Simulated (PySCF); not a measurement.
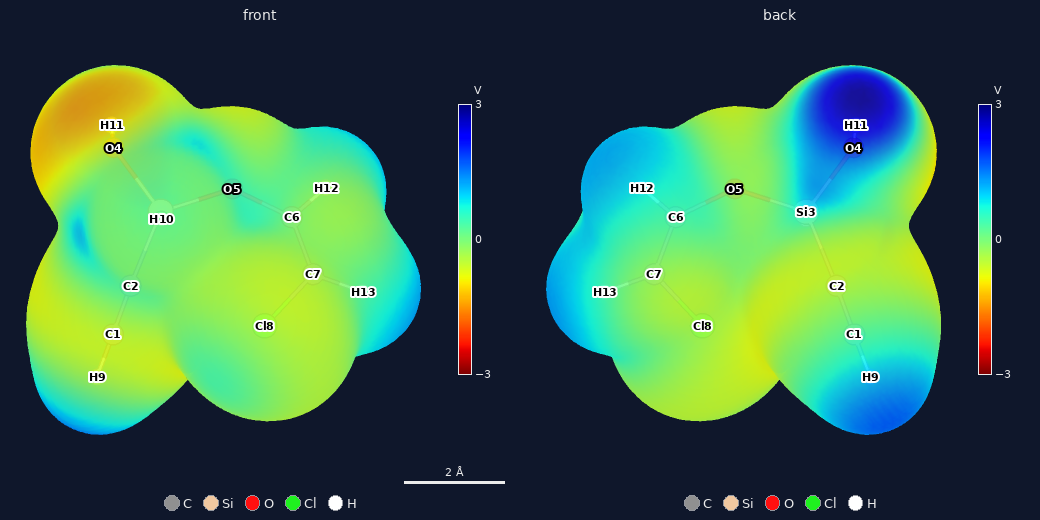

Figure 1: C4H5ClO2Si. The molecular electrostatic potential painted on the density surface at 0.002 e/bohr³, seen from the front and from behind; the colour scale runs from red (negative) to blue (positive).

Geometry: GFN2-xTB.

Method: wB97X-D/def2-SVPD, SCF density, gas phase in PySCF 2.14.0.

Input

```
{"job": {"kind": "uv", "xc": "wB97X-D", "basis": "def2-SVPD", "nstates": 8, "ntriplets": 3}, "charge": 0, "multiplicity": 1}
C      1.158979     1.153903     2.020928
C      0.242018     0.862353     1.301097
Si    -1.134273     0.401621     0.143682
O     -2.465510    -0.070435     0.931879
O     -0.681007    -0.942269    -0.697199
C      0.300266    -1.227595    -1.544445
C      1.199147    -0.412200    -2.081281
Cl     1.268683     1.276594    -1.755968
H      1.955812     1.412574     2.657769
H     -1.616416     1.488472    -0.684658
H     -2.509951    -0.896458     1.405297
H      0.330493    -2.279941    -1.808399
H      1.947372    -0.766135    -2.767680
```

Command:

```sh
OMP_NUM_THREADS=1 python probes_run.py task.json out
```

> Where is the surface potential most negative and most positive?

The most negative region (about −1.3 V) lies over O4, the most positive (about +2.6 V) over H11. Cl8 shows a σ-hole: about +0.4 V at the tip opposite its bond, against about −0.5 V on its flanks. O4 is a likely acceptor of a hydrogen bond.

> How polar is the molecule by this calculation?

Its dipole moment is 2.20 D.

Run time: the TDDFT wB97X-D/def2-SVPD run behind this (13 atoms in its input) needed 82 s (wall time) on one thread (processor not recorded).
